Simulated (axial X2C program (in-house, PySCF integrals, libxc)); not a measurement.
NbGa: relativistic diatomic calculation

NbGa, single determinant with Ω = 3. Computed at this level: PBE0, two-component X2C with atomic mean-field Coulomb and Gaunt terms, Nb dyall-cv3z, Ga dyall-cv3z (cores contracted) (axial X2C program (in-house, PySCF integrals, libxc)).

## Input file
```
{"zs": [41, 31], "q": 0, "bas": ["dyall-cv3z", "dyall-cv3z"], "levels": ["PBE0", "HF", "TPSS"], "cc": true, "r0": 2.71, "thr": -1.0, "nmax": 90, "npts": 10, "nst": 2, "ntry": 6}
```

The line is the task of a batch: nuclear charges, charge, bases, the levels to run, a first guess of the distance and further settings. This report covers PBE0 with spin-orbit coupling. The log is that of the reference distance 2.557 Å, started from orbitals converged before.

Hardware: 1 thread of Arm Neoverse V1, 24 GiB of memory available, shared host.

The run was one of a batch that the task file lists, launched with:
```bash
python <driver script> task.json out
```

## Log
```
two-component X2C + atomic mean field  PBE0
basis functions 262  fitting functions 1327  grid points 5799
iter        total energy     max residual
   1      -5760.685378346     8.11e-05
   2      -5760.685378345     3.08e-05
   3      -5760.685378354     4.60e-06
converged
one-electron -8501.42681188  Coulomb 2675.57770266  exact exchange -48.04823509  xc functional -147.43660198  nuclear repulsion 263.03646268  atomic mean-field constant -2.38789475
```

## The points of the curve

| R (Å) | E (hartree) | dipole (D; origin at the first atom, positive when the second is positive) | highest filled (eV) | lowest empty (eV) |
| --- | --- | --- | --- | --- |
| 2.404 | −5760.681900 | −1.24 | −4.58 | −1.84 |
| 2.480 | −5760.684687 | −1.21 | −4.54 | −1.87 |
| 2.557 | −5760.685378 | −1.15 | −4.50 | −1.89 |
| 2.647 | −5760.684236 | −1.06 | −4.45 | −1.91 |
| 2.736 | −5760.681606 | −0.95 | −4.41 | −1.93 |

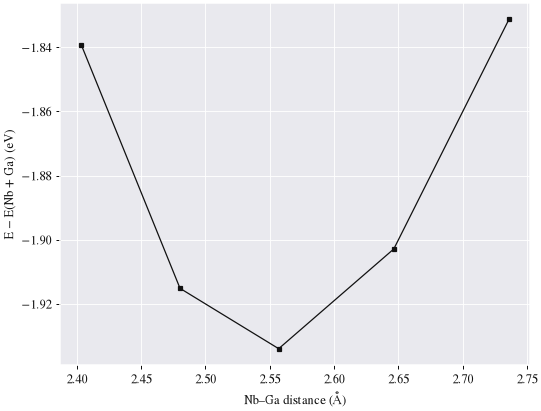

Fig. 1: Energy at 5 bond lengths, for one set of occupations held fixed; the line joins the points. A polynomial of degree 3 through 5 points gives rₑ = 2.549 Å, ωₑ = 225.9 cm⁻¹ and Bₑ = 0.06558 cm⁻¹. The minimum lies 1.93 eV below Nb + Ga, each computed as one determinant at the same level.

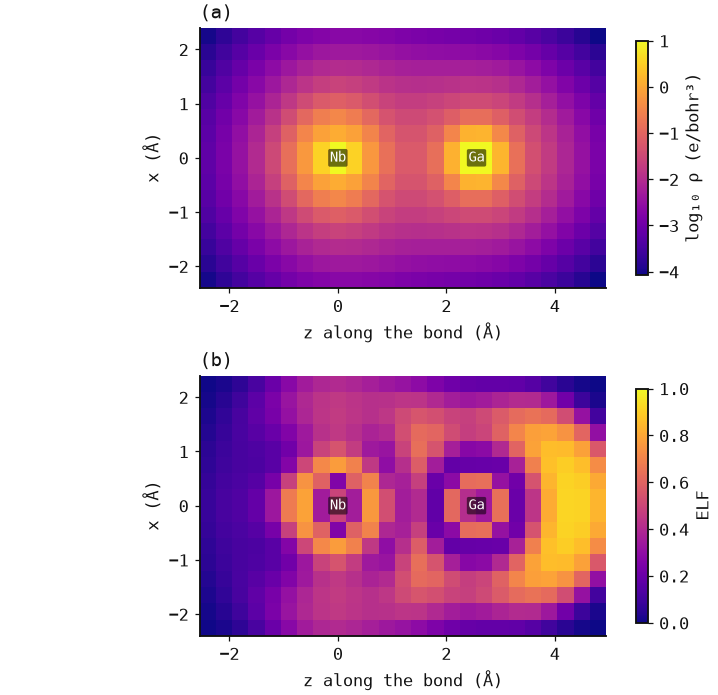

Fig. 2: (a) electron density on a logarithmic scale; (b) electron localisation function, in a plane that holds the axis, at 2.56 Å, on points 0.3 Å apart (one half computed, the other mirrored); the structure near the nuclei is finer than these points.

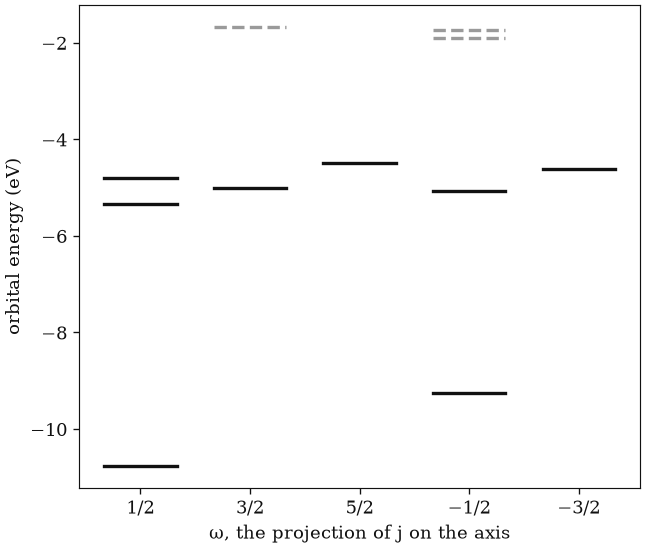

Fig. 3: Orbital energies near the frontier at 2.56 Å, filled (solid) and empty (dashed). The highest filled spinor (5/2; 99 % Nb d) lies at −4.50 eV, the lowest empty one (−1/2; 58 % Ga p, 23 % Nb s) at −1.89 eV.

## Results in brief

| quantity | value |
| --- | --- |
| outcome | converged |
| bond length rₑ | 2.549 Å |
| ωₑ | 225.9 cm⁻¹ |
| energy at the minimum | −5760.68539 hartree |
| depth below the fragments | 1.93 eV |
| wall time | 18 s |
| peak memory | 0.65 GiB |

## Notes

To bear in mind: 5 of the 10 points asked for were kept.
